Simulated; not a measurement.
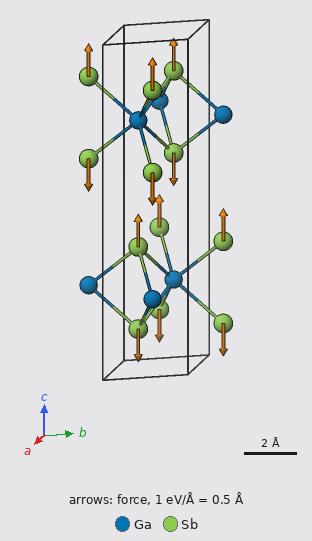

Starting geometry of a crystal of GaSb₂ (built on the 2H molybdenite_194 type) (coarse preliminary run) with the computed forces as orange arrows. Style: ball-and-stick. Shown: the cell of the calculation, slightly off an axis.

Case: 2H molybdenite type (P6_3/mmc, No. 194).

Computed with DFT PBE, scalar-relativistic, plane waves, PAW. Settings: plane-wave cutoff 420 eV; k-point mesh 6 × 6 × 2; occupations gaussian; smearing width 0.1 eV; no spin polarisation; cell and atoms relaxed; force threshold 0.04 eV/Å; at most 70 steps.

What follows when this structure is relaxed?

It isn't relaxed: the largest force vector, on Sb atoms, is 2.67 eV/Å. The atoms end up moving mostly along the starting forces (cosine between the two patterns 1.00). The largest moves relative to the cell, 0.41 Å, are those of Sb atoms. Ga stays in place. The drawn cell changes as follows: a = b 3.445 → 4.160 Å (+20.7 %), c 13.400 → 11.000 Å (−17.9 %); the volume changes by +19.7 %. Among the contacts that change: Sb–Sb 3.954 → 3.115 Å, Ga–Sb 2.579 → 2.976 Å. New near contacts form: Sb–Sb (3.95 → 3.11 Å). Among the angles between lasting bonds that change: Sb–Ga–Sb 79.1° → 72.4°, Ga–Sb–Ga 83.8° → 88.7°, Sb–Ga–Sb 83.8° → 88.7°. The space group stays P6_3/mmc (No. 194). After 11 accepted moves (16 points after the start) the energy has fallen by 3.084 eV per cell of the calculation. The largest force component goes from 2.7 to 0.003 eV/Å. Pressure: 20.67 GPa at the start and −0.04 GPa at the end. The line search rejected the trial steps at points 6, 12, 14 of the run, counted from 0. The SCF was repeated twice at an unchanged geometry on a basis and grid sized afresh for the cell, which shifted the energy by 87.7 meV per cell of the calculation at most.

Cost: the PBE cell relaxation behind this (6 atoms in its input) took 1.7 min (wall time) on one thread of Intel Xeon Platinum 8375C (Ice Lake), with a peak memory of 0.52 GiB. Command: `dft run input.yaml --threads 1 --pin off --max-ram 2560MiB --backend cpu --events-out ev --progress --plain --runs-dir out`. The host was shared with other jobs. The program was a development build.
